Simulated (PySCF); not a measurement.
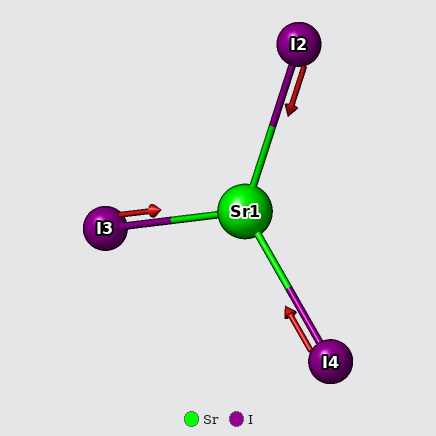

The arrows show one normal mode. The species has charge −1 and is a spin singlet. Harmonic vibrations computed with RKS-based B3LYP, Sr def2-SVPD with ECP28, I def2-SVPD with ECP28; scalar-relativistic core potentials; density fitting (PySCF 2.14.0) at a stationary point of the same level.

**Describe the motion.**

Mostly in-phase stretching of 3 Sr–I bonds.

**At what wavenumber does it lie?**

96 cm⁻¹, symmetry a1' in D3h, infrared intensity 0.0 km/mol; it is mode 4 of 6 counted from the lowest.

The PySCF run behind this (4 atoms in its input) took 44 s of wall time on 4 threads (processor not recorded).
